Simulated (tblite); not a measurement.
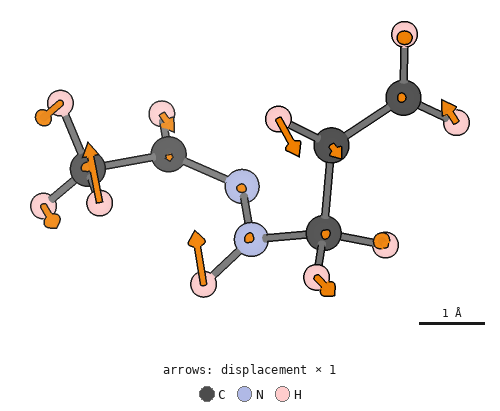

This is a relaxation of C$_{5}$H$_{10}$N$_{2}$. The starting structure is drawn; orange arrows show the displacements, at their true length. The two geometries are superimposed by the best rigid fit.

A ball-and-stick model, seen from a free direction.

All numbers below come from GFN2-xTB geometry optimisation, gas phase (tblite 0.8.0). 

Describe the change and its energy.

The largest move after the best rigid fit is that of an H atom, 1.05 Å. By element the largest moves are H 1.05 Å, C 0.32 Å, N 0.17 Å. Among the contacts that change: N–N 1.421 → 1.340 Å, C–H 1.129 → 1.086 Å, C–C 1.351 → 1.319 Å, C–N 1.430 → 1.450 Å. Bond angles that change, for instance: C–C–H 102.3° → 110.1°, C–N–N 122.7° → 115.1°, H–C–H 123.5° → 116.4°. Among other motions, groups turn about C–C by about 40°. After 121 geometry steps the energy has fallen by 0.831 eV. The run took 0.57 s on 1 thread of Intel(R) Xeon(R) Platinum 8559C (shared host).
